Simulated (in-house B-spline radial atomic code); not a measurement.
The seaborgium ion Sg⁵⁺ in the configuration [Rn] 5f14 6d1 (open shells shared over both j by 2j + 1). Theory: Dirac-Hartree-Fock, average of configuration, Fermi nucleus, basis-set limit (computed with an in-house B-spline radial code). One electron is taken from each of the shells shown in turn, and the ion is relaxed; bars are coloured by l. Wanted, and plotted below: the relaxation energy, Koopmans' value −ε less the difference of self-consistent energies, as a share of −ε.

Among the shells shown the largest bar is that of 5f5/2. 1s: −ε = 166.2 keV, relaxed 166.0 keV, relaxation 120.8 eV (0.073 %); 2s: −ε = 33.14 keV, relaxed 33.07 keV, relaxation 71.9 eV (0.22 %); 2p1/2: −ε = 32.12 keV, relaxed 32.04 keV, relaxation 79.1 eV (0.25 %); 2p3/2: −ε = 24.15 keV, relaxed 24.08 keV, relaxation 69.2 eV (0.29 %); 3s: −ε = 8875 eV, relaxed 8833 eV, relaxation 41.7 eV (0.47 %); 3p1/2: −ε = 8401 eV, relaxed 8357 eV, relaxation 43.8 eV (0.52 %); 3p3/2: −ε = 6482 eV, relaxed 6444 eV, relaxation 38.3 eV (0.59 %); 4s: −ε = 2541 eV, relaxed 2520 eV, relaxation 20.7 eV (0.82 %).

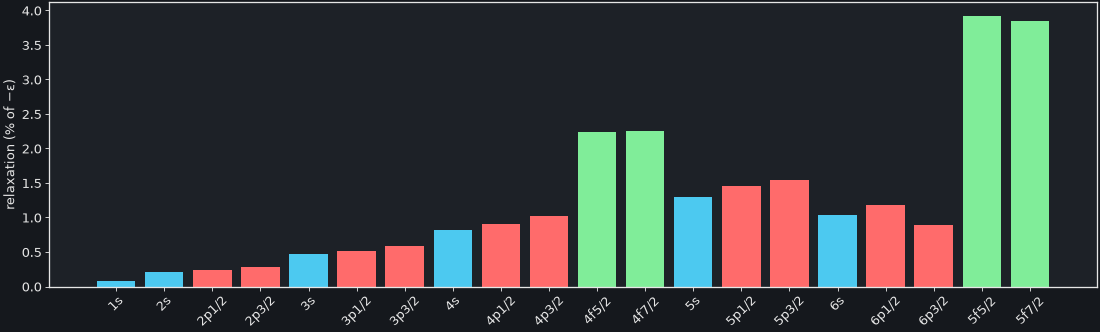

Time and hardware: 21 timed runs behind this took 1.7 to 2.1 s of wall time each (median 1.7 s), on one thread (processor not recorded).
